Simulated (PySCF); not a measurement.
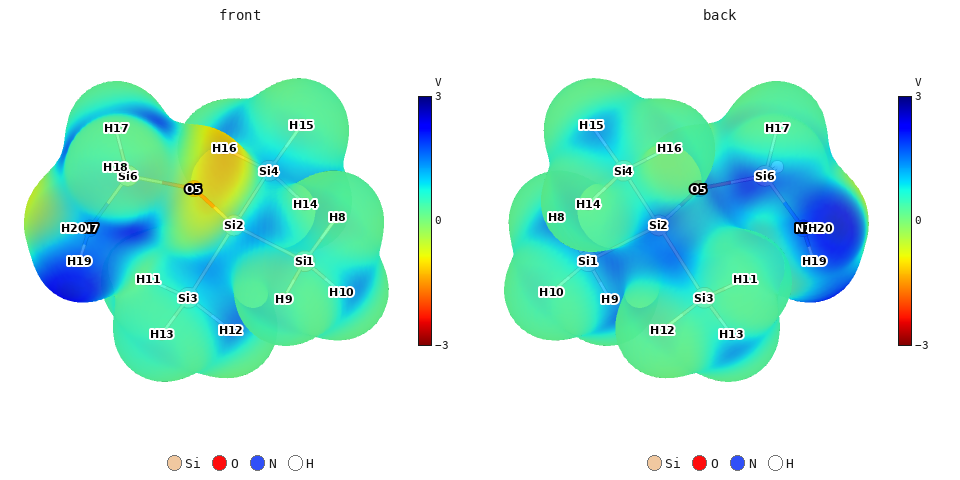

The picture shows: H13NOSi5 (SMILES N[SiH2]O[Si]([SiH3])([SiH3])[SiH3]). The electrostatic potential painted on the density surface at 0.004 e/bohr³, seen from the front and from behind; red is negative and blue positive.

Geometry: PBE0-D3(BJ)/def2-SVP.

Computed with PBE0/pcSseg-1, SCF density, gas phase, non-relativistic (PySCF).

```xyz
20

Si   -1.3209   -2.4419    0.8600
Si    0.0515   -0.6809    0.1440
Si   -0.9057    0.2481   -1.7961
Si    2.1701   -1.5037   -0.4517
O     0.2036    0.4306    1.3891
Si    0.3487    2.0883    1.4885
N    -0.4292    2.8943    0.1848
H    -0.7572   -3.1059    2.0754
H    -2.6986   -1.9492    1.1731
H    -1.4125   -3.4507   -0.2423
H    -0.0097    1.2396   -2.4690
H    -1.1162   -0.8864   -2.7547
H    -2.2365    0.8780   -1.5332
H     2.0248   -2.4880   -1.5702
H     2.8356   -2.1827    0.7030
H     3.0463   -0.3819   -0.9159
H     1.7922    2.4521    1.4254
H    -0.2807    2.4740    2.7790
H    -1.4183    3.1070    0.1597
H     0.0671    3.2641   -0.6156
```

Q: Where is the surface potential most negative and most positive?

A: The most negative region (about −1.2 V) lies over O5, the most positive (about +2.4 V) over H19 and H20. O5 is a likely acceptor of a hydrogen bond.

The PBE0/pcSseg-1 NMR shielding run behind this (20 atoms in its input) took 52 s on one thread of Arm Neoverse V1, with a peak memory of 1.4 GiB. The host was shared, so the time is rough.
